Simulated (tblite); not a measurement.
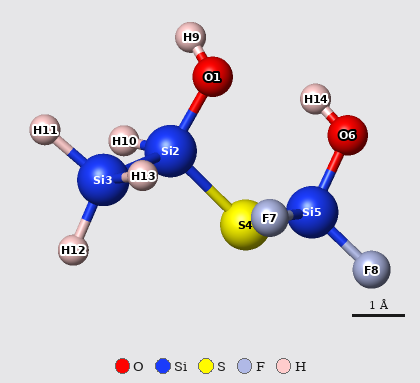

*The starting structure (ball-and-stick view, seen at a tilt; atoms are numbered from 1 in the order of the input).*

Geometry relaxation, with input and output: Si₃H₆SO₂F₂

System: Si₃H₆SO₂F₂, SMILES O[Si@H]([SiH3])S[Si](O)(F)F.
Method: GFN2-xTB geometry optimisation, gas phase (tblite 0.8.0).

Input file
```
{"job": {"xc": "GFN2-xTB", "basis": "xTB", "kind": "relax"}, "charge": 0, "multiplicity": 1}
O     -0.770100     1.660800     0.222100
Si    -1.059900     0.244000    -0.607800
Si    -1.364900    -1.584000     0.806600
S      0.488000     0.071700    -2.053200
Si     2.112300     0.164000    -0.685400
O      2.170300     1.688400    -0.066000
F      1.902500    -0.878000     0.489100
F      3.485500    -0.140400    -1.454100
H     -1.554700     2.233500     0.322800
H     -2.317200     0.457000    -1.344700
H     -2.651300    -1.405700     1.551400
H     -1.464800    -2.846800     0.023600
H     -0.288500    -1.694000     1.816100
H      1.312100     2.029000     0.209400
```

The first line tells a small driver script what to run in tblite; the rest is the geometry in Å.

Run on 1 CPU thread, shared host.

Run as:
```bash
OMP_NUM_THREADS=1 python <driver script> task.json out
```

What the program printed
```
step      E/eV     max force
  0    -798.54484    1.827
  1    -798.63872    0.671
  2    -798.67046    0.525
  3    -798.69644    0.398
  4    -798.71380    0.500
  5    -798.72995    0.446
  6    -798.74748    0.326
  7    -798.75774    0.266
  8    -798.76363    0.241
  9    -798.76877    0.261
 10    -798.77363    0.188
 11    -798.77730    0.156
 12    -798.77956    0.126
 13    -798.78132    0.110
 14    -798.78309    0.100
 15    -798.78468    0.090
 16    -798.78578    0.068
 17    -798.78651    0.069
 18    -798.78721    0.075
 19    -798.78806    0.081
 20    -798.78900    0.079
 21    -798.78980    0.060
 22    -798.79039    0.062
 23    -798.79090    0.055
 24    -798.79151    0.073
 25    -798.79230    0.085
 26    -798.79310    0.079
 27    -798.79368    0.059
 28    -798.79410    0.050
 29    -798.79458    0.055
 30    -798.79530    0.077
 31    -798.79619    0.099
 32    -798.79688    0.074
 33    -798.79728    0.043
 34    -798.79761    0.047
 35    -798.79809    0.071
 36    -798.79889    0.112
 37    -798.79997    0.130
 38    -798.80098    0.094
 39    -798.80161    0.057
 40    -798.80186    0.075
 41    -798.80210    0.050
 42    -798.80237    0.046
 43    -798.80314    0.056
 44    -798.80340    0.046
 45    -798.80370    0.042
 46    -798.80386    0.037
 47    -798.80386    0.037
 48    -798.80395    0.031
 49    -798.80432    0.037
 50    -798.80441    0.038
 51    -798.80459    0.024
 52    -798.80463    0.021
 53    -798.80471    0.034
 54    -798.80481    0.040
 55    -798.80494    0.038
 56    -798.80502    0.029
 57    -798.80506    0.013
 58    -798.80509    0.022
 59    -798.80513    0.027
 60    -798.80519    0.024
 61    -798.80525    0.023
 62    -798.80529    0.013
 63    -798.80531    0.012
 64    -798.80533    0.011
 65    -798.80535    0.015
 66    -798.80537    0.019
 67    -798.80540    0.016
 68    -798.80542    0.008
 69    -798.80542    0.008
 70    -798.80543    0.007
 71    -798.80544    0.009
 72    -798.80545    0.009
 73    -798.80546    0.005
 74    -798.80547    0.006
 75    -798.80547    0.006
 76    -798.80548    0.009
 77    -798.80549    0.011
 78    -798.80550    0.009
 79    -798.80551    0.006
 80    -798.80552    0.006
 81    -798.80552    0.008
 82    -798.80554    0.010
 83    -798.80555    0.010
 84    -798.80556    0.008
 85    -798.80556    0.008
 86    -798.80557    0.008
 87    -798.80558    0.009
 88    -798.80558    0.009
 89    -798.80559    0.007
 90    -798.80559    0.005
 91    -798.80560    0.006
 92    -798.80560    0.008
 93    -798.80561    0.007
 94    -798.80561    0.004
 95    -798.80561    0.003
```

Trajectory as extended XYZ (Å, eV, eV/Å), 12 frames, from step=0 to step=95
```
14
Properties=species:S:1:pos:R:3:forces:R:3 step=0 energy=-798.54484
O    -0.7701    1.6608    0.2221   -0.8900   0.1420  -0.2120
Si   -1.0599    0.2440   -0.6078   -0.8960   0.0260   0.7840
Si   -1.3649   -1.5840    0.8066   -0.0190  -0.0750   0.1520
S     0.4880    0.0717   -2.0532    0.4750  -0.2150  -0.3730
Si    2.1123    0.1640   -0.6854    0.2070   1.7410  -0.5140
O     2.1703    1.6884   -0.0660   -0.0580  -1.3690  -0.3280
F     1.9025   -0.8780    0.4891    0.2340  -0.3280   0.2230
F     3.4855   -0.1404   -1.4541   -0.6230   0.0960   0.5640
H    -1.5547    2.2335    0.3228    0.9160  -0.4300   0.0360
H    -2.3172    0.4570   -1.3447    0.3300   0.0970  -0.1950
H    -2.6513   -1.4057    1.5514    0.3920  -0.0640  -0.2460
H    -1.4648   -2.8468    0.0236    0.0370   0.3610   0.2630
H    -0.2885   -1.6940    1.8161   -0.2660  -0.0750  -0.1560
H     1.3121    2.0290    0.2094    0.1620   0.0910   0.0030
14
Properties=species:S:1:pos:R:3:forces:R:3 step=8 energy=-798.76363
O    -0.8011    1.6215    0.1947    0.0600  -0.0200   0.0180
Si   -1.1382    0.2123   -0.5901   -0.1640   0.1070   0.0410
Si   -1.3502   -1.5857    0.8335   -0.0330  -0.0300   0.0340
S     0.4327    0.0157   -2.0712    0.2380  -0.0330   0.0180
Si    2.0523    0.2142   -0.7300    0.0390  -0.0380   0.0500
O     2.1705    1.6507   -0.0299   -0.1140  -0.0140  -0.0750
F     1.9768   -0.8815    0.4381   -0.0730  -0.0850  -0.0200
F     3.4558   -0.1242   -1.3797   -0.0400   0.0880  -0.0870
H    -1.4866    2.2638    0.3641    0.0580  -0.0290   0.0240
H    -2.2809    0.4914   -1.4498   -0.0350   0.0170  -0.1370
H    -2.6270   -1.4151    1.5371   -0.0320   0.0020   0.0570
H    -1.4574   -2.8176    0.0533    0.0290  -0.0450   0.0040
H    -0.2988   -1.7239    1.8366    0.0250  -0.0060   0.0350
H     1.3514    2.0780    0.2232    0.0440   0.0860   0.0400
14
Properties=species:S:1:pos:R:3:forces:R:3 step=17 energy=-798.78651
O    -0.7913    1.5966    0.1899    0.0500   0.0070   0.0110
Si   -1.1729    0.2099   -0.6117   -0.0170   0.0130   0.0130
Si   -1.3649   -1.5811    0.8397   -0.0230  -0.0180   0.0020
S     0.4407   -0.0198   -2.0533    0.0550  -0.0240  -0.0350
Si    2.0458    0.2074   -0.7114   -0.0410  -0.0060  -0.0270
O     2.1563    1.6529   -0.0323    0.0150  -0.0170   0.0410
F     1.9682   -0.9215    0.4252    0.0330   0.0510  -0.0180
F     3.4414   -0.0703   -1.4050   -0.0160   0.0230   0.0040
H    -1.4411    2.2641    0.3936   -0.0080  -0.0280   0.0100
H    -2.2689    0.5158   -1.5275   -0.0050   0.0100  -0.0120
H    -2.6309   -1.4239    1.5672   -0.0350   0.0020   0.0240
H    -1.4406   -2.8249    0.0739   -0.0110  -0.0300  -0.0060
H    -0.3082   -1.7231    1.8414    0.0120   0.0510   0.0010
H     1.3657    2.1173    0.2402   -0.0090  -0.0320  -0.0060
14
Properties=species:S:1:pos:R:3:forces:R:3 step=25 energy=-798.79230
O    -0.7641    1.5836    0.1819   -0.0270  -0.0300  -0.0310
Si   -1.1729    0.2027   -0.6237   -0.0510   0.0230   0.0000
Si   -1.3906   -1.5836    0.8395    0.0260   0.0660  -0.0470
S     0.4447   -0.0459   -2.0597    0.0590   0.0040   0.0350
Si    2.0452    0.2119   -0.7155   -0.0190  -0.0090  -0.0070
O     2.1520    1.6432   -0.0064   -0.0230   0.0030  -0.0230
F     1.9841   -0.9156    0.4233    0.0400   0.0040  -0.0430
F     3.4373   -0.0322   -1.4290   -0.0120  -0.0050   0.0180
H    -1.4227    2.2326    0.4164    0.0190  -0.0240   0.0220
H    -2.2573    0.5371   -1.5488    0.0340  -0.0050   0.0380
H    -2.6460   -1.4302    1.5866   -0.0330   0.0050  -0.0110
H    -1.4476   -2.8384    0.0902   -0.0220  -0.0200   0.0070
H    -0.3173   -1.6724    1.8281    0.0250   0.0050   0.0330
H     1.3547    2.1068    0.2469   -0.0160  -0.0160   0.0090
14
Properties=species:S:1:pos:R:3:forces:R:3 step=34 energy=-798.79761
O    -0.7433    1.5675    0.1609   -0.0020   0.0070   0.0030
Si   -1.1742    0.1954   -0.6477   -0.0240   0.0100   0.0190
Si   -1.4047   -1.5701    0.8367    0.0020   0.0240  -0.0260
S     0.4594   -0.0715   -2.0592    0.0080   0.0040   0.0150
Si    2.0555    0.2174   -0.7159   -0.0090  -0.0330  -0.0320
O     2.1272    1.6486   -0.0025   -0.0180  -0.0360   0.0010
F     2.0430   -0.9314    0.4024    0.0010   0.0290  -0.0080
F     3.4425    0.0017   -1.4467    0.0250   0.0230   0.0040
H    -1.3992    2.1840    0.4750   -0.0050  -0.0080   0.0230
H    -2.2533    0.5600   -1.5643    0.0230  -0.0220  -0.0030
H    -2.6685   -1.4228    1.5727   -0.0050   0.0420   0.0060
H    -1.4735   -2.8473    0.1272    0.0290  -0.0080  -0.0020
H    -0.3256   -1.6099    1.8267   -0.0190  -0.0230   0.0100
H     1.3140    2.0779    0.2644   -0.0060  -0.0110  -0.0110
14
Properties=species:S:1:pos:R:3:forces:R:3 step=43 energy=-798.80314
O    -0.7358    1.5682    0.1449    0.0270   0.0090   0.0000
Si   -1.1677    0.1975   -0.6659   -0.0430  -0.0160   0.0320
Si   -1.4238   -1.5509    0.8344    0.0170   0.0390  -0.0230
S     0.4704   -0.1015   -2.0606    0.0270   0.0050  -0.0140
Si    2.0766    0.2107   -0.7332   -0.0240  -0.0180  -0.0010
O     2.0881    1.6305    0.0024    0.0110   0.0140   0.0270
F     2.1087   -0.9470    0.3748   -0.0010  -0.0040  -0.0180
F     3.4704    0.0653   -1.4681    0.0010   0.0010  -0.0090
H    -1.3811    2.1216    0.5767   -0.0180  -0.0160  -0.0010
H    -2.2369    0.5634   -1.5934    0.0260  -0.0150   0.0040
H    -2.6937   -1.3595    1.5509   -0.0030  -0.0020   0.0010
H    -1.4697   -2.8503    0.1656   -0.0080   0.0100  -0.0050
H    -0.3591   -1.5716    1.8406   -0.0040  -0.0130   0.0270
H     1.2529    2.0233    0.2607   -0.0090   0.0080  -0.0210
14
Properties=species:S:1:pos:R:3:forces:R:3 step=51 energy=-798.80459
O    -0.7324    1.5735    0.1434   -0.0220   0.0040  -0.0050
Si   -1.1633    0.1995   -0.6635    0.0020  -0.0110   0.0030
Si   -1.4200   -1.5440    0.8374   -0.0020  -0.0040   0.0090
S     0.4722   -0.0984   -2.0614    0.0120   0.0040  -0.0200
Si    2.0776    0.2105   -0.7342    0.0040   0.0020   0.0040
O     2.0842    1.6256    0.0113    0.0010  -0.0010   0.0130
F     2.1127   -0.9546    0.3651    0.0000  -0.0110  -0.0040
F     3.4712    0.0715   -1.4714    0.0000   0.0020  -0.0050
H    -1.3861    2.1082    0.5866    0.0080  -0.0020   0.0040
H    -2.2295    0.5555   -1.5973    0.0070  -0.0010   0.0080
H    -2.6940   -1.3508    1.5461   -0.0070   0.0020   0.0040
H    -1.4710   -2.8412    0.1646   -0.0020   0.0060  -0.0060
H    -0.3665   -1.5787    1.8557   -0.0010   0.0000   0.0080
H     1.2442    2.0231    0.2473    0.0000   0.0100  -0.0110
14
Properties=species:S:1:pos:R:3:forces:R:3 step=60 energy=-798.80519
O    -0.7346    1.5754    0.1374   -0.0060   0.0110   0.0040
Si   -1.1580    0.1959   -0.6636   -0.0170   0.0050   0.0140
Si   -1.4201   -1.5430    0.8423    0.0000  -0.0060   0.0010
S     0.4764   -0.0894   -2.0647   -0.0050  -0.0040  -0.0230
Si    2.0785    0.2107   -0.7331    0.0080   0.0020   0.0050
O     2.0836    1.6189    0.0249    0.0070   0.0110   0.0080
F     2.1130   -0.9627    0.3566    0.0020  -0.0130   0.0040
F     3.4708    0.0753   -1.4734    0.0100   0.0030  -0.0020
H    -1.3874    2.1033    0.5901    0.0060  -0.0070   0.0010
H    -2.2260    0.5489   -1.5956   -0.0030  -0.0070  -0.0040
H    -2.6964   -1.3507    1.5486    0.0050   0.0060  -0.0050
H    -1.4746   -2.8363    0.1615    0.0030   0.0050   0.0080
H    -0.3706   -1.5806    1.8654   -0.0070  -0.0030  -0.0060
H     1.2447    2.0338    0.2333   -0.0020  -0.0020  -0.0040
14
Properties=species:S:1:pos:R:3:forces:R:3 step=69 energy=-798.80542
O    -0.7381    1.5801    0.1331   -0.0020   0.0010  -0.0030
Si   -1.1588    0.1972   -0.6631   -0.0020  -0.0010   0.0020
Si   -1.4206   -1.5417    0.8430    0.0010  -0.0010   0.0010
S     0.4772   -0.0840   -2.0653   -0.0020   0.0020  -0.0030
Si    2.0808    0.2104   -0.7328    0.0040  -0.0020  -0.0010
O     2.0856    1.6150    0.0327   -0.0060  -0.0020   0.0000
F     2.1154   -0.9705    0.3489    0.0020  -0.0020   0.0030
F     3.4745    0.0808   -1.4719    0.0040  -0.0010  -0.0040
H    -1.3881    2.1006    0.5980    0.0010  -0.0050   0.0010
H    -2.2288    0.5394   -1.5972    0.0010   0.0000   0.0010
H    -2.6975   -1.3443    1.5467    0.0010   0.0010  -0.0040
H    -1.4738   -2.8360    0.1649   -0.0030   0.0020   0.0020
H    -0.3743   -1.5838    1.8686    0.0000   0.0050  -0.0010
H     1.2459    2.0363    0.2241   -0.0020   0.0030   0.0070
14
Properties=species:S:1:pos:R:3:forces:R:3 step=77 energy=-798.80549
O    -0.7399    1.5824    0.1296   -0.0070  -0.0040   0.0010
Si   -1.1585    0.1973   -0.6642   -0.0050   0.0030   0.0000
Si   -1.4200   -1.5406    0.8433    0.0020   0.0070  -0.0080
S     0.4776   -0.0820   -2.0663    0.0000  -0.0020  -0.0030
Si    2.0818    0.2095   -0.7337    0.0020   0.0020   0.0020
O     2.0841    1.6125    0.0347    0.0010   0.0020   0.0030
F     2.1194   -0.9727    0.3466   -0.0020  -0.0020   0.0000
F     3.4761    0.0819   -1.4725   -0.0010   0.0010  -0.0040
H    -1.3892    2.0961    0.6033    0.0050  -0.0070  -0.0030
H    -2.2303    0.5363   -1.5980    0.0070  -0.0010   0.0030
H    -2.6978   -1.3404    1.5436   -0.0040   0.0010   0.0050
H    -1.4753   -2.8360    0.1679    0.0010   0.0000   0.0000
H    -0.3741   -1.5805    1.8691    0.0010   0.0020   0.0020
H     1.2454    2.0357    0.2262   -0.0010  -0.0040   0.0000
14
Properties=species:S:1:pos:R:3:forces:R:3 step=86 energy=-798.80557
O    -0.7418    1.5816    0.1266   -0.0030  -0.0010   0.0030
Si   -1.1581    0.1965   -0.6680   -0.0040   0.0050  -0.0010
Si   -1.4204   -1.5370    0.8429    0.0010   0.0000  -0.0020
S     0.4798   -0.0808   -2.0674   -0.0030   0.0000  -0.0070
Si    2.0834    0.2099   -0.7340    0.0000  -0.0020   0.0000
O     2.0834    1.6096    0.0404   -0.0030   0.0000   0.0000
F     2.1226   -0.9757    0.3424    0.0010  -0.0030   0.0010
F     3.4759    0.0858   -1.4767    0.0020   0.0030   0.0010
H    -1.3904    2.0865    0.6105    0.0040  -0.0020  -0.0030
H    -2.2300    0.5337   -1.6017    0.0040   0.0010  -0.0020
H    -2.6976   -1.3340    1.5433   -0.0060   0.0010   0.0050
H    -1.4756   -2.8346    0.1723    0.0010  -0.0040  -0.0010
H    -0.3749   -1.5723    1.8691    0.0040   0.0000   0.0040
H     1.2430    2.0305    0.2299    0.0000   0.0020   0.0010
14
Properties=species:S:1:pos:R:3:forces:R:3 step=95 energy=-798.80561
O    -0.7424    1.5800    0.1260   -0.0010   0.0010   0.0000
Si   -1.1587    0.1960   -0.6705   -0.0010   0.0020   0.0000
Si   -1.4211   -1.5353    0.8435    0.0010   0.0000  -0.0010
S     0.4800   -0.0800   -2.0695    0.0010  -0.0020   0.0000
Si    2.0830    0.2091   -0.7349    0.0020   0.0010   0.0010
O     2.0814    1.6066    0.0434   -0.0010   0.0010   0.0010
F     2.1250   -0.9793    0.3384   -0.0010  -0.0020  -0.0020
F     3.4762    0.0908   -1.4772    0.0010   0.0000  -0.0010
H    -1.3897    2.0820    0.6143    0.0010   0.0000  -0.0020
H    -2.2277    0.5340   -1.6071    0.0000   0.0010   0.0010
H    -2.6979   -1.3305    1.5450   -0.0010  -0.0010   0.0000
H    -1.4751   -2.8346    0.1759   -0.0010  -0.0010   0.0010
H    -0.3752   -1.5674    1.8699    0.0010   0.0000   0.0010
H     1.2414    2.0283    0.2324   -0.0020   0.0000   0.0000
```

Key numbers

```csv
quantity,value
outcome,converged
total energy,−798.8056 eV
wall time,0.83 s
peak memory,0.19 GiB
```

Hardware: one thread of Arm Neoverse V1. The machine was shared with other jobs.
